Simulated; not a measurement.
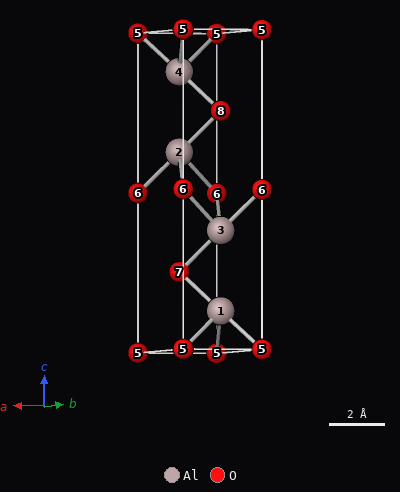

The structure as given in the input (ball-and-stick view of the cell of the calculation, seen at an oblique angle; atoms are numbered from 1 in the order of the input). Near neighbours in the crystal (not all of them lie inside the picture): Al has 6 O at 2.21 to 2.23 Å; O has 6 Al at 2.21 to 2.23 Å.

**Run report: AlO, single-point calculation**

System: AlO (P6₃/mmc, 8 atoms in the cell).
Method: DFT, PBE, plane waves, PAW.

The structure was made by swapping elements on the sites of another compound; it need not be a known phase.

**Input**
```yaml
crystal:
  lattice:
    - [2.8877689943, 0.0, 0.0]
    - [-1.4438844972, 2.5008813094, 0.0]
    - [0.0, 0.0, 11.7061034097]
  atoms:
    - { symbol: Xx, position: [0.3333333333, 0.6666666667, 0.1240539048] }
    - { symbol: Al, position: [0.6666666667, 0.3333333333, 0.6240539048] }
    - { symbol: Al, position: [0.3333333333, 0.6666666667, 0.3759460952] }
    - { symbol: Al, position: [0.6666666667, 0.3333333333, 0.8759460952] }
    - { symbol: O, position: [0.0, 0.0, 0.0] }
    - { symbol: O, position: [0.0, 0.0, 0.5] }
    - { symbol: O, position: [0.6666666667, 0.3333333333, 0.25] }
    - { symbol: O, position: [0.3333333333, 0.6666666667, 0.75] }
basis:
  ecutwfc: 420
kpoints:
  mp_grid: { grid: [12, 12, 4] }
hamiltonian:
  xc: pbe
scf:
  occupations: { method: gaussian, width: 0.1 }
  max_iter: 75
output:
  forces: true
  eigenvalues: true
  stress: true
```

Launch command:
```bash
dft run input.yaml --threads 1 --pin off --max-ram 2560MiB --backend cpu --events-out ev --progress --plain --runs-dir out
```

**What the program printed**
```
Error: YAML parse error: error: line 7 column 17: `Xx` is not an element symbol (H … Og, case-exact)
 --> <input>:7:17
  |
5 |     - [0.0, 0.0, 11.7061034097]
6 |   atoms:
7 |     - { symbol: Xx, position: [0.3333333333, 0.6666666667, 0.1240539048] }
  |                 ^ `Xx` is not an element symbol (H … Og, case-exact)
8 |     - { symbol: Al, position: [0.6666666667, 0.3333333333, 0.6240539048] }
9 |     - { symbol: Al, position: [0.3333333333, 0.6666666667, 0.3759460952] }
  |
```

**What the run reported**

```csv
quantity,value
outcome,refused by the program
space group (tolerance 0.01 Å),P6₃/mmc (194)
hardware,"1 thread of Intel Xeon (Granite Rapids), 192 GiB of memory available, shared host"
```

**What went wrong**

This input holds a deliberate fault: an unknown element (`crystal.atoms[0].symbol`). The program refused the input: “YAML parse error: error: line 7 column 17: `Xx` is not an element symbol (H … Og, case-exact) --> <input>:7:17 | 5 | - [0.0, 0.0, 11.7061034097] 6 | atoms: 7 | - { symbol: Xx, position: [0.3333333333, 0.6666666667, 0.1240539048] } | ^ `Xx` is not an element symbol (H … Og, case-exact) 8 | - { symbol: Al, position: …”

The run behind this (8 atoms in its input) lasted 0.02 s of wall time on one thread of Intel Xeon 6975P-C (Granite Rapids). The machine was shared, so the time is rough. The program was a development build.
